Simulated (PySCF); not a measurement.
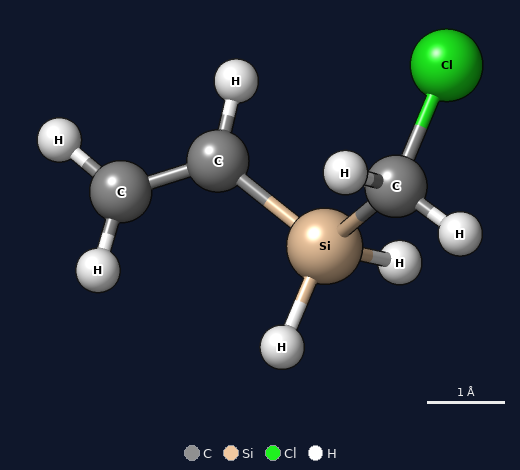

The structure as given in the input (ball-and-stick view, seen at a tilt). Bond lengths as drawn: C–C 1.34 Å, C–Cl 1.80 Å, C–H 1.10 Å, C–Si 1.86 to 1.90 Å and H–Si 1.49 to 1.50 Å.

# Run report: C₃H₇ClSi, NMR shielding calculation

The run: NMR shielding calculation of C₃H₇ClSi, SMILES C=C[SiH2]CCl. Method and program: GIAO PBE0/cc-pVTZ NMR shielding, non-relativistic, gas phase (PySCF 2.14.0).

The geometry comes from this level: PBE0-D3(BJ)/def2-SVP. Figures and captions count atoms from 1; the log counts them from 0 in places.

**The program's output**
```
coarse grid: 10848 points
cycle   1  E = -867.8128408493  dE =  1.969e-01  |g| = 3.317e-01  |ddm| = 6.432e+00
cycle   2  E = -867.8109725492  dE =  1.868e-03  |g| = 3.424e-01  |ddm| = 1.153e+00
cycle   3  E = -867.8416451977  dE = -3.067e-02  |g| = 5.154e-02  |ddm| = 5.965e-01
cycle   4  E = -867.8420716337  dE = -4.264e-04  |g| = 3.248e-02  |ddm| = 1.098e-01
cycle   5  E = -867.8423254414  dE = -2.538e-04  |g| = 7.327e-03  |ddm| = 4.938e-02
cycle   6  E = -867.8423389246  dE = -1.348e-05  |g| = 1.932e-03  |ddm| = 1.308e-02
cycle   7  E = -867.8423397338  dE = -8.092e-07  |g| = 7.926e-04  |ddm| = 3.533e-03
final grid: 94904 points
cycle   8  E = -867.8505202664  dE = -4.128e-05  |g| = 7.094e-03  |ddm| = 8.270e-02
cycle   9  E = -867.8505146139  dE =  5.652e-06  |g| = 8.437e-03  |ddm| = 2.568e-02
cycle  10  E = -867.8505325668  dE = -1.795e-05  |g| = 9.819e-04  |ddm| = 1.360e-02
cycle  11  E = -867.8505327971  dE = -2.304e-07  |g| = 2.626e-04  |ddm| = 1.575e-03
cycle  12  E = -867.8505328130  dE = -1.588e-08  |g| = 1.032e-04  |ddm| = 4.681e-04
cycle  13  E = -867.8505328155  dE = -2.491e-09  |g| = 3.370e-05  |ddm| = 1.692e-04
cycle  14  E = -867.8505328158  dE = -2.906e-10  |g| = 6.035e-06  |ddm| = 5.352e-05
```

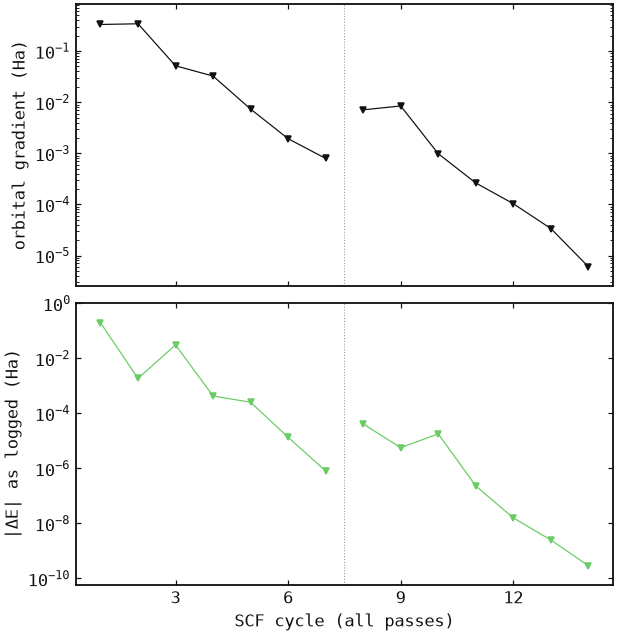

Convergence of the self-consistent field: orbital gradient and size of the energy change against the SCF cycle. The dotted line marks the change from a coarse to the final integration grid. The first 7 cycles use a coarse grid, the final grid takes over at cycle 8, and the field converges after 14 cycles in all.

```
converged SCF energy = -867.8505328158

GIAO shielding tensors (ppm)
atom      isotropic    diamagn.    paramagn.     s11        s22        s33       span
  0 C       43.341     256.144    -212.803    -83.130     49.863    163.290    246.420
  1 C       50.336     250.741    -200.405    -71.115     37.601    184.522    255.637
  2 Si     392.434     888.711    -496.277    359.133    394.447    423.721     64.588
  3 C      155.533     244.329     -88.796    136.531    140.242    189.826     53.295
  4 Cl     928.480    1139.848    -211.368    811.599    873.790   1100.051    288.452
  5 H       24.919      35.837     -10.918     21.148     24.393     29.216      8.068
  6 H       24.791      31.159      -6.368     21.355     24.218     28.800      7.445
  7 H       24.457      27.059      -2.602     21.002     23.430     28.939      7.937
  8 H       26.838      33.003      -6.166     23.884     25.142     31.486      7.603
  9 H       26.779      28.584      -1.805     23.784     25.490     31.064      7.281
 10 H       28.320      25.627       2.692     22.614     27.183     35.162     12.548
 11 H       28.420      28.404       0.016     23.390     26.949     34.921     11.530
```

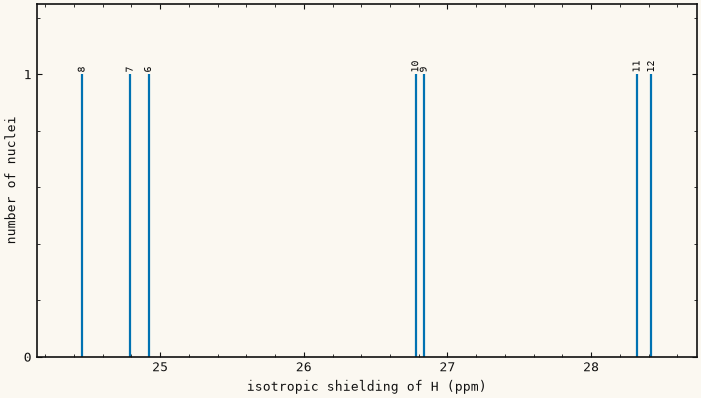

Isotropic shieldings of the hydrogen nuclei in this fixed geometry, labelled by atom number; shielding grows to the right, so chemical shift grows to the left. The least shielded is H8 (24.5 ppm), the most shielded H12 (28.4 ppm).

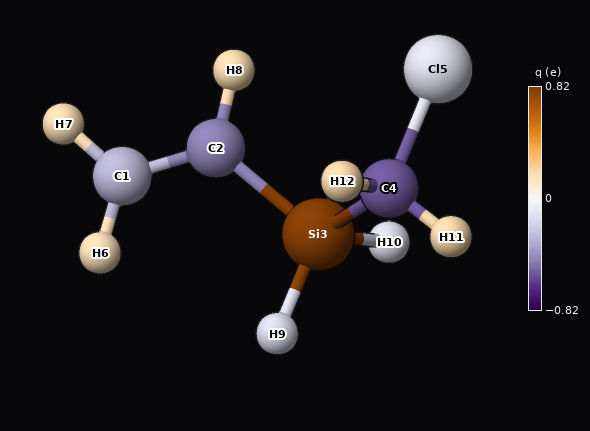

IAO charges, as the colour of each atom (ball-and-stick view, seen at a tilt; atoms are numbered from 1 in the order of the input). By element: C −0.53 to −0.27, Si +0.78, Cl −0.10 and H −0.13 to +0.17 e.

This output came from the following input.

**Input file**
```
{"job": {"kind": "nmr", "xc": "PBE0", "basis": "cc-pVTZ", "pop": true}, "charge": 0, "multiplicity": 1}
C      0.786682     0.310097     2.207819
C      2.029335     0.673283     2.545598
Si     3.373637     1.029769     1.303067
C      4.902808    -0.021699     1.694032
Cl     5.486267     0.384194     3.342339
H      0.481782     0.202860     1.160644
H      0.015281     0.103095     2.958423
H      2.280549     0.761432     3.610684
H      2.884395     0.690024    -0.071298
H      3.795305     2.462665     1.338604
H      5.726818     0.164162     0.989701
H      4.671611    -1.096760     1.677056
```

The first line tells a small driver script what to run in PySCF; the rest is the geometry in Å.

Run as:
```bash
OMP_NUM_THREADS=1 python <driver script> task.json out
```

**Results in brief**

- outcome: converged
- total energy: −867.850533 hartree
- HOMO: −7.86 eV
- LUMO: −0.59 eV
- dipole moment: 1.66 D
- isotropic shielding, C: 43.3 to 155.5 ppm
- isotropic shielding, Si: 392.4 ppm
- isotropic shielding, Cl: 928.5 ppm
- isotropic shielding, H: 24.5 to 28.4 ppm
- hardware: 1 CPU thread, shared host
- wall time: 32 s
- peak memory: 1 GiB

Hardware used: one thread of Arm Neoverse V2. The machine was shared with other jobs.
